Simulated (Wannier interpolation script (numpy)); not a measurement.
# Spin Hall effect in a 1T HfS₂ monolayer

A single layer of HfS₂ in the 1T form, a = 3.650 Å in the plane, relaxed without spin–orbit coupling. Bands with spin–orbit coupling from PBE in the unnamed code were turned into Wannier functions on 4 × 4 × 1 k-points and interpolated to 164 × 164 × 1 for the sum, with Fermi occupations at 300 K. The spin points along the normal z, the current along x and the field along y; exchanging x and y turns the sign.

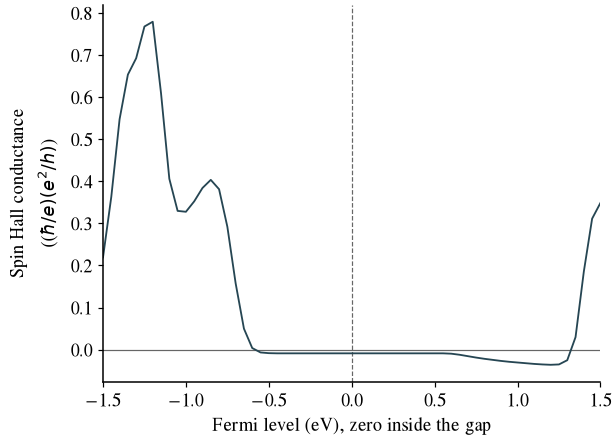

With the Fermi level in the gap the spin Hall conductance is practically zero. The Z₂ index of the filled bands is 0: the sheet is an ordinary insulator. The curve lies farthest from zero at −1.20 eV, with 0.78 (ħ/e)(e²/h). Moving along the axis means filling or emptying the same bands, so it only hints at what an alloy would do. This is the intrinsic part alone; skew scattering and side jump are left out.

Values given without a source come from calculations.

Measured cost: 3.2 s on 4 threads of Arm Neoverse V2, shared host (Wannier interpolation script, sums over meshes up to 164×164×1, PBE, spin-orbit, HfS2, 3 atoms, k-mesh 4×4×1, cutoff 420 eV). The earlier runs whose files it reads are not counted.
